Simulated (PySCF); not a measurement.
**C6H11BO: NMR shielding calculation**

C6H11BO, SMILES C=COC(=C)B(C)C, computed with GIAO PBE0/6-31G NMR shielding, non-relativistic, IEF-PCM methanol (PySCF 2.14.0).

The geometry comes from this level: GFN2-xTB. It belongs to a series of runs on one base structure; here: solvent methanol; PBE0/6-31G. Figures and captions count atoms from 1; the log counts them from 0 in places.

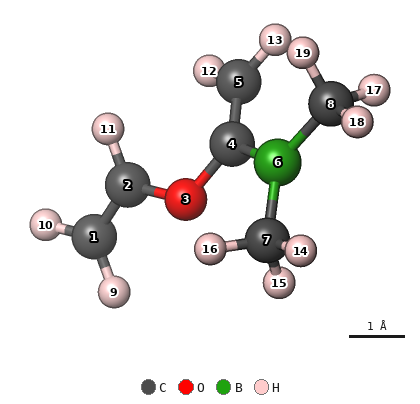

Figure 1. The structure as given in the input (ball-and-stick view, seen at a tilt; atoms are numbered from 1 in the order of the input). Bond lengths as drawn: B–C 1.57 to 1.58 Å, C–C 1.32 to 1.34 Å, C–H 1.07 to 1.09 Å and C–O 1.35 to 1.38 Å.

**Results in brief**

```json
{"quantity": "outcome", "value": "converged"}
{"quantity": "total energy", "value": "−334.800403 hartree"}
{"quantity": "HOMO", "value": "−6.37 eV"}
{"quantity": "LUMO", "value": "−1.11 eV"}
{"quantity": "dipole moment", "value": "1.95 D"}
{"quantity": "isotropic shielding, C", "value": "35.6 to 189.5 ppm"}
{"quantity": "isotropic shielding, O", "value": "153.4 ppm"}
{"quantity": "isotropic shielding, B", "value": "43.2 ppm"}
{"quantity": "isotropic shielding, H", "value": "25.7 to 31.7 ppm"}
{"quantity": "hardware", "value": "1 CPU thread, shared host"}
{"quantity": "wall time", "value": "16 s"}
{"quantity": "peak memory", "value": "0.62 GiB"}
```

**Notes**

Settings noted for this run: solvent methanol; PBE0/6-31G.

**Input**
```
{"job": {"kind": "nmr", "xc": "PBE0", "basis": "6-31G", "solvent": "methanol", "pop": false}, "charge": 0, "multiplicity": 1}
C      3.345385     0.048868    -1.194856
C      2.350135    -0.306012    -0.397210
O      1.087768     0.151508    -0.575941
C      0.018450    -0.506578    -0.004494
C      0.078891    -1.802065     0.329798
B     -1.264477     0.387842     0.153732
C     -1.194930     1.861685    -0.387010
C     -2.558204    -0.198720     0.835539
H      3.176380     0.670961    -2.055115
H      4.351675    -0.265655    -0.993284
H      2.511396    -0.934327     0.473718
H      0.946266    -2.421940     0.168510
H     -0.771929    -2.283954     0.772075
H     -2.112705     2.432430    -0.270041
H     -0.925182     1.866264    -1.442421
H     -0.393842     2.408476     0.110022
H     -2.947435    -1.037975     0.260943
H     -3.360666     0.527919     0.932219
H     -2.346778    -0.589476     1.829428
```

The first line tells a small driver script what to run in PySCF; the rest is the geometry in Å.

Launch command:
```bash
OMP_NUM_THREADS=1 python <driver script> task.json out
```

**Log**
```
coarse grid: 15512 points
cycle   1  E = -334.7795810694  dE =  9.818e-01  |g| = 6.023e-01  |ddm| = 3.996e+00
cycle   2  E = -334.7609038275  dE =  1.868e-02  |g| = 6.841e-01  |ddm| = 1.125e+00
cycle   3  E = -334.8668237959  dE = -1.059e-01  |g| = 8.911e-02  |ddm| = 5.813e-01
cycle   4  E = -334.8684641254  dE = -1.640e-03  |g| = 2.487e-02  |ddm| = 8.830e-02
cycle   5  E = -334.8685669959  dE = -1.029e-04  |g| = 1.198e-02  |ddm| = 3.130e-02
cycle   6  E = -334.8686038949  dE = -3.690e-05  |g| = 2.241e-03  |ddm| = 1.375e-02
cycle   7  E = -334.8686051697  dE = -1.275e-06  |g| = 5.631e-04  |ddm| = 2.480e-03
final grid: 148760 points
cycle   8  E = -334.8003742738  dE = -2.362e-05  |g| = 1.099e-02  |ddm| = 2.883e-02
cycle   9  E = -334.8003550908  dE =  1.918e-05  |g| = 1.504e-02  |ddm| = 2.038e-02
cycle  10  E = -334.8004015254  dE = -4.643e-05  |g| = 2.453e-03  |ddm| = 1.272e-02
cycle  11  E = -334.8004029347  dE = -1.409e-06  |g| = 2.704e-04  |ddm| = 2.469e-03
cycle  12  E = -334.8004029523  dE = -1.762e-08  |g| = 8.369e-05  |ddm| = 2.873e-04
cycle  13  E = -334.8004029540  dE = -1.668e-09  |g| = 2.833e-05  |ddm| = 1.016e-04
cycle  14  E = -334.8004029542  dE = -2.188e-10  |g| = 3.306e-06  |ddm| = 3.085e-05
```

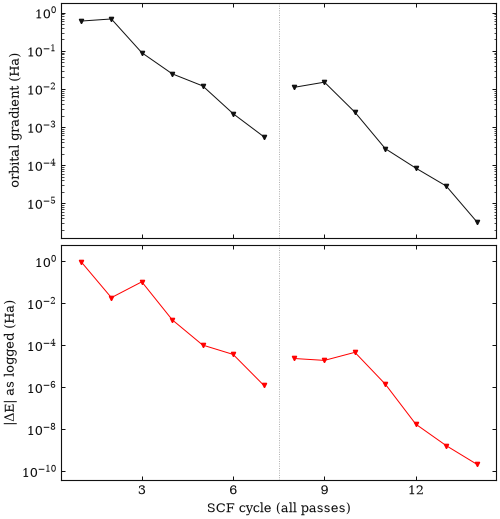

Figure 2. Convergence of the self-consistent field: orbital gradient and size of the energy change against the SCF cycle. The dotted line marks the change from a coarse to the final integration grid. The first 7 cycles use a coarse grid, the final grid takes over at cycle 8, and the field converges after 14 cycles in all.

```
converged SCF energy = -334.8004029542

GIAO shielding tensors (ppm)
atom      isotropic    diamagn.    paramagn.     s11        s22        s33       span
  0 C      107.533     259.264    -151.732     15.724    124.966    181.908    166.185
  1 C       57.528     253.994    -196.466    -41.740     88.359    125.966    167.706
  2 O      153.382     407.865    -254.482     77.572    107.455    275.120    197.548
  3 C       35.576     249.915    -214.339    -63.433     51.376    118.786    182.219
  4 C       90.631     262.360    -171.728     -1.503     91.170    182.228    183.731
  5 B       43.240     189.931    -146.691    -27.735     30.440    127.015    154.750
  6 C      186.837     252.564     -65.727    169.777    194.516    196.216     26.439
  7 C      189.498     250.964     -61.466    175.785    192.436    200.272     24.487
  8 H       27.848      32.515      -4.668     24.944     26.487     32.111      7.166
  9 H       28.034      29.162      -1.128     25.893     27.126     31.083      5.191
 10 H       25.690      30.144      -4.454     23.537     24.760     28.775      5.238
 11 H       27.357      32.251      -4.894     25.055     25.719     31.297      6.243
 12 H       27.056      32.959      -5.903     25.065     26.145     29.958      4.893
 13 H       31.736      31.281       0.455     27.751     30.777     36.680      8.929
 14 H       31.581      31.883      -0.301     26.984     31.064     36.696      9.713
 15 H       31.651      31.889      -0.238     27.088     31.238     36.626      9.539
 16 H       31.726      30.492       1.234     27.462     30.612     37.105      9.643
 17 H       31.722      30.418       1.304     27.674     30.871     36.621      8.947
 18 H       31.731      30.775       0.956     27.422     30.729     37.043      9.621
```

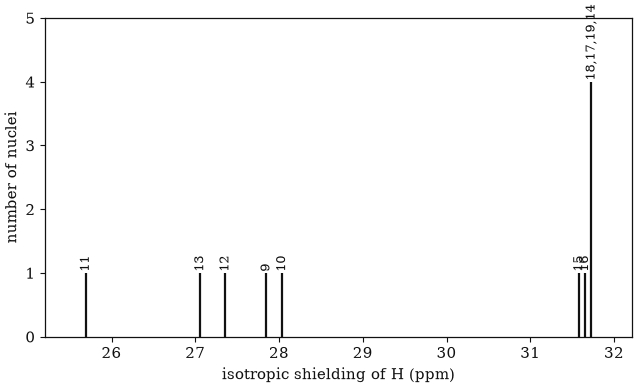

Figure 3. Isotropic shieldings of the hydrogen nuclei in this fixed geometry, labelled by atom number; shielding grows to the right, so chemical shift grows to the left. The least shielded is H11 (25.7 ppm), the most shielded H14 (31.7 ppm).

Hardware: one thread of Intel Xeon Platinum 8259CL. The machine was shared with other jobs.
